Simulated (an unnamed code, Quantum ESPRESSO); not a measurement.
# ZrN(001): the work function at a withheld member of a series

Method. Quantum ESPRESSO 7.5, PBE, GBRV ultrasoft. Symmetric 1×1 slabs with 16 Å of vacuum in the starting cell; the two outer layers of each face relax in a periodic cell and the inner ones are held; a run under open boundaries (ESM, bc1) then gives the work function. Cold smearing of 0.02 Ry, one mesh for all thicknesses. The slabs take the lattice constants of the bulk relaxed by the same program. The series steps the number of layers.

| number of layers | work function (eV) |
| --- | --- |
| 3 layers | 2.2588 |
| 4 layers | 2.1662 |
| 5 layers | 2.3103 |
| 6 layers | 2.2684 |
| 7 layers | 2.2924 |
| 8 layers | 2.2996 |

**Question.** What is the work function at 9 layers?

By hand: The rows at 7 layers and 8 layers give a slope of (2.2996 − (2.2924))/(8 − (7)) = 0.0072, so a straight line gives 2.3068 eV. A parabola through these and the row at 6 layers gives 2.2900 eV.

**The withheld run.** 2.2819 eV. The line misses by +0.0249 and the parabola by +0.0081 eV. The parabola does better, partly by luck: the series turns more than once.

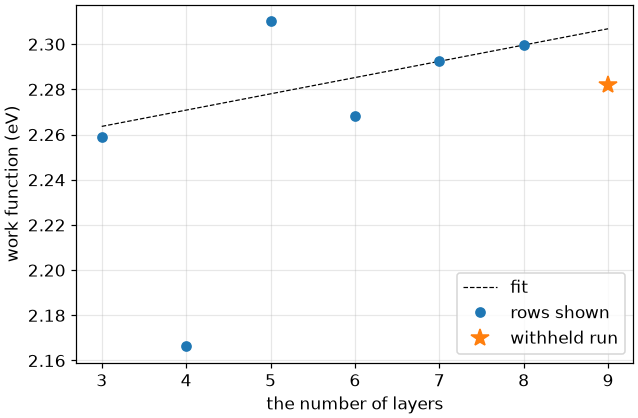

The rows shown, the fit and the withheld run.

**Limits.** Unreconstructed faces. One mesh, so part of the swing with thickness is sampling.

Measured cost of this study's runs, whether or not they are used above (Quantum ESPRESSO's pw.x, PBE, ZrN, k-mesh 10×10×1, cutoff 40 Ry), all on 4 MPI ranks of Arm Neoverse V1, shared host:

| run | atoms | wall time |
| --- | --- | --- |
| relaxation of atoms | 6 | 3.9 min |
| SCF | 6 | 2.7 min |
| relaxation of atoms | 8 | 11 min |
| SCF | 8 | 3.5 min |
| relaxation of atoms | 10 | 8 min |
| SCF | 10 | 4.9 min |
| relaxation of atoms | 12 | 25 min |
| SCF | 12 | 9.6 min |
| relaxation of atoms | 14 | 16 min |
| SCF | 14 | 11 min |
| relaxation of atoms | 16 | 39 min |
| SCF | 16 | 16 min |
| relaxation of atoms | 18 | 34 min |
| SCF | 18 | 21 min |
